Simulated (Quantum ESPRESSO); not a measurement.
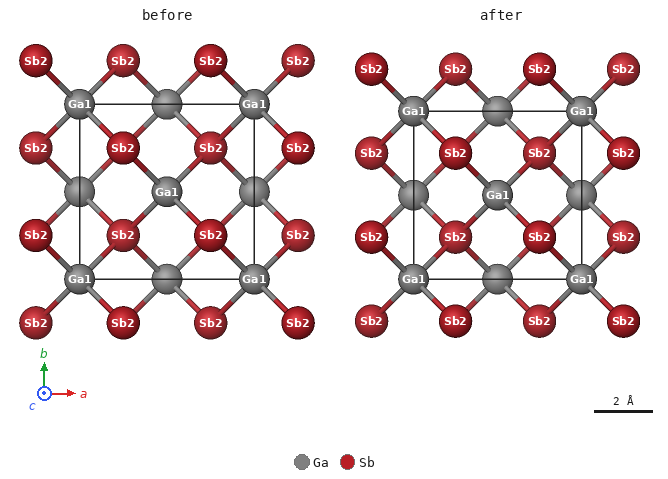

The structure of a crystal of GaSb (a generated structure, set up in F-43m) before (left) and after (right) a relaxation, at one scale.

The picture is a ball-and-stick view of the conventional cell (4 times the calculation's cell), seen along the c axis. Lengths and directions refer to the drawn axes.

The run lets cell and atoms move.

Computed with Kohn-Sham DFT of a periodic cell, PBEsol, PseudoDojo 0.4.1 SR PBEsol standard (Quantum ESPRESSO 7.5).

Input
```
&CONTROL
  calculation = 'vc-relax'
  prefix = 'pwscf'
  outdir = './tmp'
  pseudo_dir = './pseudo'
  tprnfor = .true.
  tstress = .true.
  disk_io = 'low'
  nstep = 40
  forc_conv_thr = 0.0004
  etot_conv_thr = 1d-05
/
&SYSTEM
  ibrav = 0
  nat = 2
  ntyp = 2
  ecutwfc = 80
  nbnd = 21
  occupations = 'smearing'
  smearing = 'gaussian'
  degauss = 0.00367493
/
&ELECTRONS
  conv_thr = 4d-10
  electron_maxstep = 120
  mixing_beta = 0.5
/
&IONS
  ion_dynamics = 'bfgs'
/
&CELL
  cell_dynamics = 'bfgs'
  press = 90
  press_conv_thr = 0.3
/
ATOMIC_SPECIES
Ga    69.7230 Ga.upf
Sb   121.7600 Sb.upf
CELL_PARAMETERS angstrom
   0.0000000000    3.0480000000    3.0480000000
   3.0480000000    0.0000000000    3.0480000000
   3.0480000000    3.0480000000    0.0000000000
ATOMIC_POSITIONS crystal
Ga     0.0000000000    0.0000000000    0.0000000000
Sb     0.2500000000    0.2500000000    0.2500000000
K_POINTS automatic
10 10 10 0 0 0
```

Launched with:
```bash
OMP_NUM_THREADS=1 pw.x -in pw.in > pw.out
```

Describe what moved and what it gained.

Answer. Over 4 geometry steps the energy rises by 84.6 meV per atom. With the target pressure of 9 GPa, the enthalpy E + pV changes by −95.1 meV per atom. All forces vanish by symmetry, so only the cell relaxes. The pressure goes from 0.38 to 9.00 GPa. No atom moves by more than 0.005 Å relative to the cell. The volume changes by −11.3 %, with a = b = c 6.096 → 5.857 Å (−3.9 %). Some distances before and after: Ga1–Sb2 2.640 → 2.536 Å. The space group stays F-43m (No. 216).

Time and hardware: the PBEsol cell relaxation behind this (2 atoms in its input) took 5.7 min of wall time on one thread of Intel Xeon Platinum 8375C (Ice Lake). The host was shared, so the time is rough.
